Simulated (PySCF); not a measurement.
NMR shielding calculation, with input and output: C3H11F3O2Si3

C3H11F3O2Si3, computed with GIAO B3LYP/6-31G* NMR shielding, non-relativistic, gas phase (PySCF 2.14.0).

The geometry comes from this level: GFN2-xTB. Figures and captions count atoms from 1; the log counts them from 0 in places.

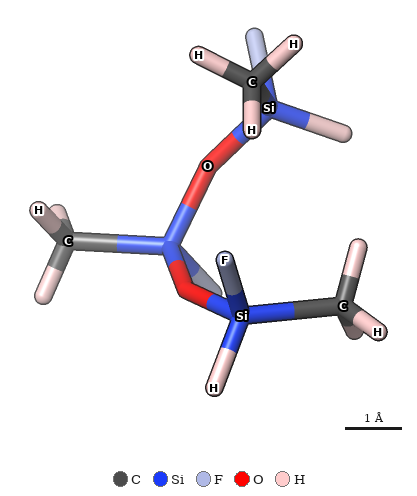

The structure as given in the input (stick view, seen at a tilt). Bond lengths as drawn: C–H 1.09 Å, C–Si 1.88 to 1.89 Å, F–Si 1.61 Å, H–Si 1.45 Å and O–Si 1.61 to 1.62 Å.

Input file
```
{"job": {"xc": "B3LYP", "basis": "6-31G*", "kind": "nmr", "pop": false}, "charge": 0, "multiplicity": 1}
C      2.208851     1.751883     0.073062
Si     2.008607     0.156741     1.060924
F      1.138247     0.502220     2.376532
O      1.152904    -0.977276     0.289582
Si     0.135230    -1.435705    -0.875053
C     -0.452813    -3.198653    -0.616676
F      0.980445    -1.266376    -2.236276
O     -1.084639    -0.398941    -1.010520
Si    -1.757671     1.055861    -0.780540
C     -2.032058     1.413671     1.050845
F     -3.186410     0.888688    -1.501884
H      2.556995     1.546839    -0.934804
H      1.260397     2.279733    -0.007434
H      2.921684     2.426091     0.539062
H      3.195330    -0.530277     1.532127
H     -1.108341    -3.505625    -1.425236
H      0.387789    -3.884571    -0.589659
H     -0.999894    -3.306934     0.314167
H     -1.043684     2.050265    -1.563754
H     -2.464895     2.398362     1.202081
H     -1.108774     1.366040     1.619421
H     -2.717711     0.687350     1.483183
```

The first line tells a small driver script what to run in PySCF; the rest is the geometry in Å.

Launched with:
```bash
OMP_NUM_THREADS=1 python <driver script> task.json out
```

Log
```
coarse grid: 20384 points
cycle   1  E = -1439.5114891154  dE =  1.250e+00  |g| = 1.459e+00  |ddm| = 4.286e+00
cycle   2  E = -1439.0677832057  dE =  4.437e-01  |g| = 2.156e+00  |ddm| = 2.610e+00
cycle   3  E = -1439.8929158606  dE = -8.251e-01  |g| = 1.686e-01  |ddm| = 1.643e+00
cycle   4  E = -1439.8988990326  dE = -5.983e-03  |g| = 5.544e-02  |ddm| = 1.762e-01
cycle   5  E = -1439.8995523576  dE = -6.533e-04  |g| = 1.540e-02  |ddm| = 4.757e-02
cycle   6  E = -1439.8995908204  dE = -3.846e-05  |g| = 3.388e-03  |ddm| = 1.248e-02
cycle   7  E = -1439.8995932699  dE = -2.449e-06  |g| = 5.610e-04  |ddm| = 3.556e-03
final grid: 185728 points
cycle   8  E = -1439.8092270808  dE = -1.700e-05  |g| = 8.255e-03  |ddm| = 2.060e-02
cycle   9  E = -1439.8092143587  dE =  1.272e-05  |g| = 1.141e-02  |ddm| = 1.539e-02
cycle  10  E = -1439.8092431219  dE = -2.876e-05  |g| = 8.650e-04  |ddm| = 8.881e-03
cycle  11  E = -1439.8092432582  dE = -1.363e-07  |g| = 1.126e-04  |ddm| = 7.051e-04
cycle  12  E = -1439.8092432608  dE = -2.539e-09  |g| = 4.066e-05  |ddm| = 1.517e-04
cycle  13  E = -1439.8092432611  dE = -3.315e-10  |g| = 1.544e-05  |ddm| = 4.337e-05
```

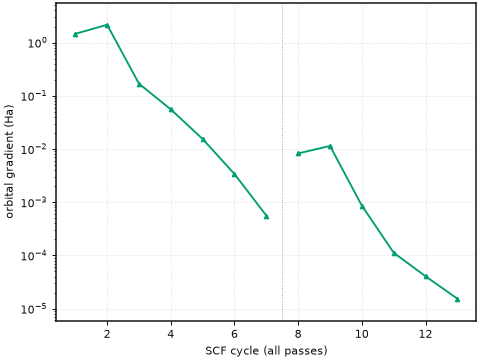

Convergence of the self-consistent field: orbital gradient against the SCF cycle. The dotted line marks the change from a coarse to the final integration grid. The first 7 cycles use a coarse grid, the final grid takes over at cycle 8, and the field converges after 13 cycles in all.

```
converged SCF energy = -1439.8092432611

GIAO shielding tensors (ppm)
atom      isotropic    diamagn.    paramagn.     s11        s22        s33       span
  0 C      190.387     254.804     -64.417    184.756    186.531    199.875     15.120
  1 Si     421.258     882.023    -460.764    395.745    410.820    457.210     61.465
  2 F      329.061     472.450    -143.389    260.367    355.195    371.621    111.254
  3 O      230.002     399.337    -169.335    170.162    242.920    276.924    106.762
  4 Si     462.639     883.430    -420.791    438.424    442.631    506.861     68.437
  5 C      195.346     250.830     -55.484    191.076    191.613    203.349     12.273
  6 F      320.531     470.934    -150.403    270.874    290.571    400.146    129.272
  7 O      232.799     399.364    -166.565    182.098    231.413    284.886    102.789
  8 Si     418.866     880.120    -461.254    383.426    418.581    454.593     71.167
  9 C      191.215     254.817     -63.602    184.272    188.044    201.329     17.057
 10 F      333.444     466.929    -133.485    259.384    358.277    382.672    123.288
 11 H       32.176      32.548      -0.372     27.679     31.184     37.666      9.987
 12 H       32.209      35.292      -3.083     27.690     31.360     37.577      9.887
 13 H       32.264      29.225       3.039     28.253     28.790     39.750     11.498
 14 H       27.137      29.617      -2.480     23.011     24.283     34.118     11.107
 15 H       32.377      29.001       3.376     27.778     29.955     39.397     11.619
 16 H       32.416      28.987       3.429     27.743     30.021     39.485     11.742
 17 H       32.329      31.850       0.480     27.748     30.915     38.325     10.577
 18 H       26.922      32.735      -5.813     23.053     25.452     32.261      9.209
 19 H       32.431      29.821       2.611     28.395     29.209     39.689     11.294
 20 H       31.897      35.205      -3.308     26.014     30.450     39.227     13.213
 21 H       32.149      32.071       0.078     28.694     29.743     38.008      9.314
```

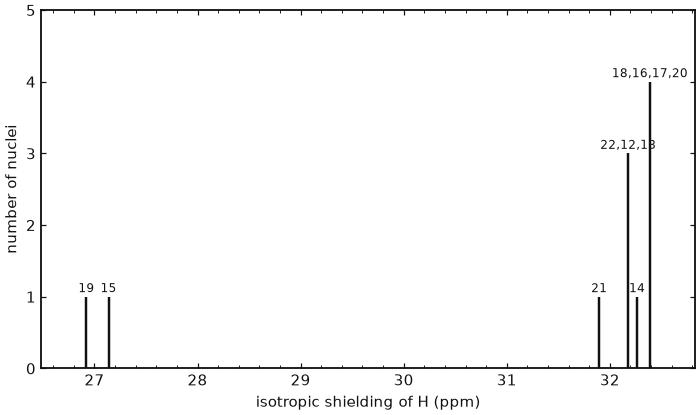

Isotropic shieldings of the hydrogen nuclei in this fixed geometry, labelled by atom number; shielding grows to the right, so chemical shift grows to the left. The least shielded is H19 (26.9 ppm), the most shielded H20 (32.4 ppm).

Results in brief

```json
{"quantity": "outcome", "value": "converged"}
{"quantity": "total energy", "value": "−1439.809243 hartree"}
{"quantity": "HOMO", "value": "−8.48 eV"}
{"quantity": "LUMO", "value": "0.90 eV"}
{"quantity": "dipole moment", "value": "1.81 D"}
{"quantity": "isotropic shielding, C", "value": "190.4 to 195.3 ppm"}
{"quantity": "isotropic shielding, Si", "value": "418.9 to 462.6 ppm"}
{"quantity": "isotropic shielding, F", "value": "320.5 to 333.4 ppm"}
{"quantity": "isotropic shielding, O", "value": "230.0 to 232.8 ppm"}
{"quantity": "isotropic shielding, H", "value": "26.9 to 32.4 ppm"}
{"quantity": "hardware", "value": "1 CPU thread, shared host"}
{"quantity": "wall time", "value": "40 s"}
{"quantity": "peak memory", "value": "0.98 GiB"}
```

Hardware: one thread of Arm Neoverse V1. The machine was shared with other jobs.
